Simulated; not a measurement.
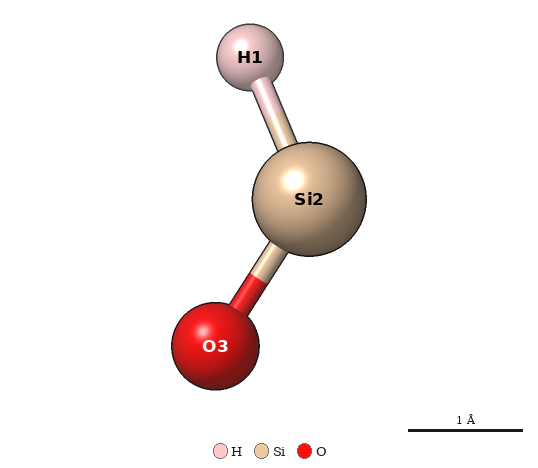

Simulated data, not a measurement (program: the program).

Orthographic view. Depth is shown by fading: the farther an atom, the more it takes the colour of the background. Charge 0, doublet. Geometry: a fixed input geometry, not necessarily a minimum.

Write a Z-matrix (Å, degrees) in the order of the atom numbers, with these reference atoms: 2 to 1; 3 to 2, 1.

```
H  
Si   1   1.536
O    2   1.540   1   118.9
```
